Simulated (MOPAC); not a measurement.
**C5H12 (pentane): a chain of runs**

We compute energy and gradient (PM6-D3), then energy and gradient (PM6-D3), then energy and forces (PM6-D3), then energy and gradient (PM6-D3), then energy and gradient (PM6-D3), then energy and forces (PM6-D3), then energy and gradient (PM6-D3) of C5H12 (pentane). The setting varied is the surface segments. 

Program for the calculation: MOPAC 23.2.5.

## Step 1: The structure to begin with

The species is C5H12 (17 atoms), meant as a singlet with charge 0. SMILES: `CCCCC`. The coordinates come from a PBE0-D4/def2-TZVP relaxation. This is one conformer, not always the lowest.

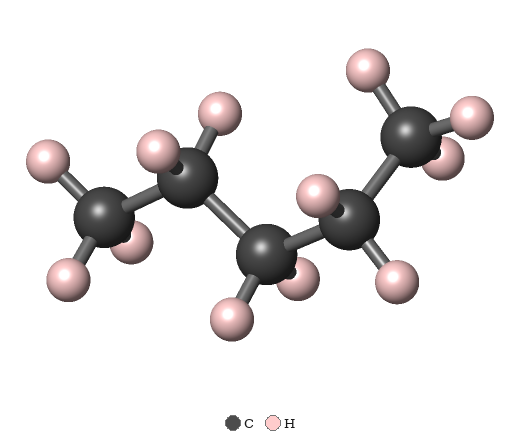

Viewed from a chosen angle; carbon dark grey, hydrogen pink.

## Step 2: Energy and forces at PM6-D3 (COSMO water, surface segments 12) (run 1)

Contents of mol.mop:

```
PM6-D3 EPS=78.4 DISP GRADIENTS NSPA=12 1SCF THREADS=1 AUX(PRECISION=6)
gradient of C5H12

C     -0.346980 +1     0.370840 +1     2.362590 +1
C      0.309780 +1     0.295770 +1     0.995020 +1
C     -0.427630 +1    -0.630520 +1     0.040160 +1
C      0.233280 +1    -0.789610 +1    -1.322960 +1
C      0.270320 +1     0.487360 +1    -2.147230 +1
H      0.196560 +1     1.038290 +1     3.035310 +1
H     -0.388970 +1    -0.615110 +1     2.834260 +1
H     -1.373370 +1     0.740980 +1     2.285710 +1
H      0.369380 +1     1.301640 +1     0.567010 +1
H      1.344910 +1    -0.050720 +1     1.101480 +1
H     -0.519460 +1    -1.617010 +1     0.509840 +1
H     -1.453670 +1    -0.264510 +1    -0.095750 +1
H     -0.300300 +1    -1.562810 +1    -1.885630 +1
H      1.253870 +1    -1.166290 +1    -1.185190 +1
H      0.870750 +1     1.264040 +1    -1.668190 +1
H     -0.736970 +1     0.890030 +1    -2.290340 +1
H      0.698480 +1     0.307610 +1    -3.136090 +1
```

Run with:

```console
$ mopac mol.mop
```

mol.out:

```text
MOPAC v23.2.5
PM6-D3 CALCULATION RESULTS
[...]
           Empirical Formula: C5 H12  =    17 atoms
      MOLECULAR POINT GROUP   :   C1
[...]
     SCF FIELD WAS ACHIEVED
[...]
                              SUM =        -34.04236 KCAL/MOL = FINAL HEAT OF FORMATION
          VAN DER WAALS AREA      =        133.97 SQUARE ANGSTROMS
          TOTAL ENERGY            =       -776.46432 EV
          ELECTRONIC ENERGY       =      -1074.93235 EV
          CORE-CORE REPULSION     =        298.46803 EV
          DIELECTRIC ENERGY       =         -0.04194 EV
          COSMO AREA              =        133.97 SQUARE ANGSTROMS
          COSMO VOLUME            =        122.10 CUBIC ANGSTROMS
          GRADIENT NORM           =         27.41679          =       6.64955 PER ATOM
          IONIZATION POTENTIAL    =         11.170362 EV
          HOMO LUMO ENERGIES (EV) =        -11.170  4.150
          NO. OF FILLED LEVELS    =         16
[...]
 DIPOLE           X         Y         Z       TOTAL
 POINT-CHG.    -0.009    -0.051    -0.027     0.059
 HYBRID        -0.051     0.058     0.038     0.086
 SUM           -0.060     0.006     0.011     0.061
[...]
 * JOB ENDED NORMALLY *
[...]
```

It took 0.08 s on 1 thread of Arm Neoverse N1, shared host.

## Step 3: Energy and forces at PM6-D3 (COSMO water, surface segments 32) (run 2)

Contents of input.mop:

```
EPS=78.4 DISP GRADIENTS NSPA=32 1SCF PM6-D3 AUX(PRECISION=6) T=10M THREADS=1
C5H12 charge 0

C -0.346980 1 0.370840 1 2.362590 1
C 0.309780 1 0.295770 1 0.995020 1
C -0.427630 1 -0.630520 1 0.040160 1
C 0.233280 1 -0.789610 1 -1.322960 1
C 0.270320 1 0.487360 1 -2.147230 1
H 0.196560 1 1.038290 1 3.035310 1
H -0.388970 1 -0.615110 1 2.834260 1
H -1.373370 1 0.740980 1 2.285710 1
H 0.369380 1 1.301640 1 0.567010 1
H 1.344910 1 -0.050720 1 1.101480 1
H -0.519460 1 -1.617010 1 0.509840 1
H -1.453670 1 -0.264510 1 -0.095750 1
H -0.300300 1 -1.562810 1 -1.885630 1
H 1.253870 1 -1.166290 1 -1.185190 1
H 0.870750 1 1.264040 1 -1.668190 1
H -0.736970 1 0.890030 1 -2.290340 1
H 0.698480 1 0.307610 1 -3.136090 1
```

Run with:

```console
$ mopac input.mop
```

input.out:

```text
MOPAC v23.2.5
PM6-D3 CALCULATION RESULTS
[...]
           Empirical Formula: C5 H12  =    17 atoms
      MOLECULAR POINT GROUP   :   C1
[...]
     SCF FIELD WAS ACHIEVED
[...]
                              SUM =        -34.07244 KCAL/MOL = FINAL HEAT OF FORMATION
          VAN DER WAALS AREA      =        133.97 SQUARE ANGSTROMS
          TOTAL ENERGY            =       -776.46563 EV
          ELECTRONIC ENERGY       =      -1074.91664 EV
          CORE-CORE REPULSION     =        298.45101 EV
          DIELECTRIC ENERGY       =         -0.04335 EV
          COSMO AREA              =        133.97 SQUARE ANGSTROMS
          COSMO VOLUME            =        122.10 CUBIC ANGSTROMS
          GRADIENT NORM           =         27.41331          =       6.64870 PER ATOM
          IONIZATION POTENTIAL    =         11.172294 EV
          HOMO LUMO ENERGIES (EV) =        -11.172  4.148
          NO. OF FILLED LEVELS    =         16
[...]
 DIPOLE           X         Y         Z       TOTAL
 POINT-CHG.    -0.012    -0.050    -0.025     0.057
 HYBRID        -0.049     0.057     0.037     0.084
 SUM           -0.061     0.008     0.012     0.063
[...]
 * JOB ENDED NORMALLY *
[...]
```

It took 0.06 s on 1 thread of Arm Neoverse N1, shared host.

Runs 3 to 6 aren't shown in full; the table further down has their settings and results.

## Step 4: Energy and gradient at PM6-D3 (COSMO water, surface segments 252) (run 7)

Contents of input.mop:

```
PM6-D3 1SCF NSPA=252 EPS=78.4 DISP GRADIENTS AUX(PRECISION=6) THREADS=1
job C5H12
CCCCC
C     -0.346980 1     0.370840 1     2.362590 1
C      0.309780 1     0.295770 1     0.995020 1
C     -0.427630 1    -0.630520 1     0.040160 1
C      0.233280 1    -0.789610 1    -1.322960 1
C      0.270320 1     0.487360 1    -2.147230 1
H      0.196560 1     1.038290 1     3.035310 1
H     -0.388970 1    -0.615110 1     2.834260 1
H     -1.373370 1     0.740980 1     2.285710 1
H      0.369380 1     1.301640 1     0.567010 1
H      1.344910 1    -0.050720 1     1.101480 1
H     -0.519460 1    -1.617010 1     0.509840 1
H     -1.453670 1    -0.264510 1    -0.095750 1
H     -0.300300 1    -1.562810 1    -1.885630 1
H      1.253870 1    -1.166290 1    -1.185190 1
H      0.870750 1     1.264040 1    -1.668190 1
H     -0.736970 1     0.890030 1    -2.290340 1
H      0.698480 1     0.307610 1    -3.136090 1
```

Run with:

```console
$ mopac input.mop
```

input.out:

```text
MOPAC v23.2.5
PM6-D3 CALCULATION RESULTS
[...]
           Empirical Formula: C5 H12  =    17 atoms
      MOLECULAR POINT GROUP   :   C1
[...]
     SCF FIELD WAS ACHIEVED
[...]
                              SUM =        -33.91572 KCAL/MOL = FINAL HEAT OF FORMATION
          VAN DER WAALS AREA      =        133.97 SQUARE ANGSTROMS
          TOTAL ENERGY            =       -776.45883 EV
          ELECTRONIC ENERGY       =      -1075.86296 EV
          CORE-CORE REPULSION     =        299.40413 EV
          DIELECTRIC ENERGY       =         -0.03619 EV
          COSMO AREA              =        133.97 SQUARE ANGSTROMS
          COSMO VOLUME            =        122.10 CUBIC ANGSTROMS
          GRADIENT NORM           =         27.36703          =       6.63748 PER ATOM
          IONIZATION POTENTIAL    =         11.179911 EV
          HOMO LUMO ENERGIES (EV) =        -11.180  4.144
          NO. OF FILLED LEVELS    =         16
[...]
 DIPOLE           X         Y         Z       TOTAL
 POINT-CHG.    -0.008    -0.048    -0.025     0.054
 HYBRID        -0.050     0.056     0.036     0.083
 SUM           -0.058     0.008     0.011     0.060
[...]
 * JOB ENDED NORMALLY *
[...]
```

Wall time 0.06 s (1 thread of Arm Neoverse N1, shared host).

## Step 5: Overview of the runs

```csv
run,level,surface segments,heat of formation (kcal/mol),dipole moment (D),HOMO energy (eV),LUMO energy (eV),wall time
1,"PM6-D3 (COSMO water, surface segments 12)",12,-34.04,0.06,-11.17,4.15,0.08 s
2,"PM6-D3 (COSMO water, surface segments 32)",32,-34.07,0.06,-11.17,4.15,0.06 s
3,"PM6-D3 (COSMO water, surface segments 42)",42,-34.05,0.06,-11.17,4.15,0.06 s
4,"PM6-D3 (COSMO water, surface segments 92)",92,-33.94,0.06,-11.18,4.14,0.06 s
5,"PM6-D3 (COSMO water, surface segments 122)",122,-33.92,0.06,-11.18,4.14,0.06 s
6,"PM6-D3 (COSMO water, surface segments 162)",162,-33.92,0.06,-11.18,4.14,0.06 s
7,"PM6-D3 (COSMO water, surface segments 252)",252,-33.92,0.06,-11.18,4.14,0.06 s
```

Convergence of the heat of formation of singlet C5H12 with the surface segments, against the last point:

```csv
surface segments,from the last (mEh),wall time
12,-0.202,0.08 s
32,-0.250,0.06 s
42,-0.213,0.06 s
92,-0.038,0.06 s
122,-0.015,0.06 s
162,-0.003,0.06 s
252,+0.000,0.06 s
```

Convergence of the HOMO energy of singlet C5H12 with the surface segments, against the last point:

```csv
surface segments,from the last (eV),wall time
12,+0.0100,0.08 s
32,+0.0080,0.06 s
42,+0.0090,0.06 s
92,+0.0000,0.06 s
122,-0.0020,0.06 s
162,-0.0010,0.06 s
252,+0.0000,0.06 s
```

## Step 6: Results

| quantity | value |
| --- | --- |
| run 7, PM6-D3: total energy | -28.53434 Eh |
| run 7, PM6-D3: dipole moment | 0.06 D |
| run 7, PM6-D3: HOMO energy | -11.18 eV |
| run 7, PM6-D3: LUMO energy | 4.14 eV |
| run 7, PM6-D3: HOMO–LUMO gap | 15.32 eV |
| run 7, PM6-D3: dispersion energy | -14.28 kJ/mol |
| run 7, PM6-D3: heat of formation | -33.9 kcal/mol |
| run 7, PM6-D3: largest force on an atom | 0.419 eV/Å |

What this shows: For the heat of formation of singlet C5H12 to stay within 0.1 mEh of the last point, 92 is the first point of the series from which all later ones do (0.06 s against 0.06 s). For the HOMO energy of singlet C5H12 to stay within 0.005 eV of the last point, 92 is the first point of the series from which all later ones do (0.06 s against 0.06 s). Over the runs the total energy spans 0.007 eV. All runs together took 0.44 s, the longest 0.08 s.
